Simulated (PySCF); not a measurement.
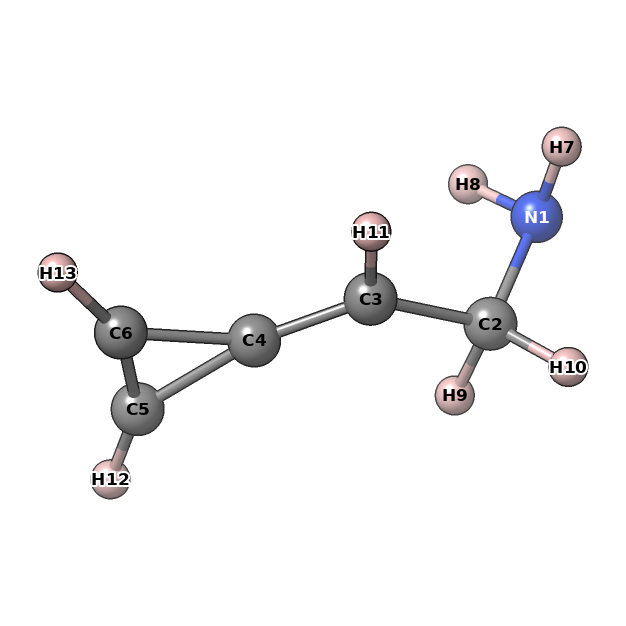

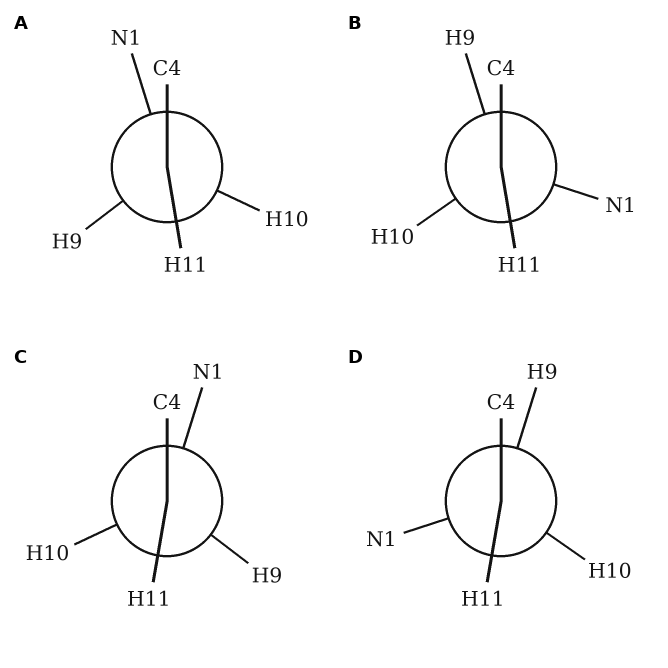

Depth is shown by fading: the farther an atom, the more it takes the colour of the background. Bonds that would overlap in a projection are set slightly apart. Geometry: a distorted geometry made from a computed GFN2-xTB structure, not a minimum.

### Which Newman projection shows the view along C3–C2, with C3 in front?

B. The torsion angle C4–C3–C2–N1 is 108°, anticlinal.

The PBE0/pcSseg-1 NMR shielding run behind this (13 atoms in its input) took 19 s (wall time) on one thread of Arm Neoverse N1, with a peak memory of 0.64 GiB. The host was shared, so the time is rough.
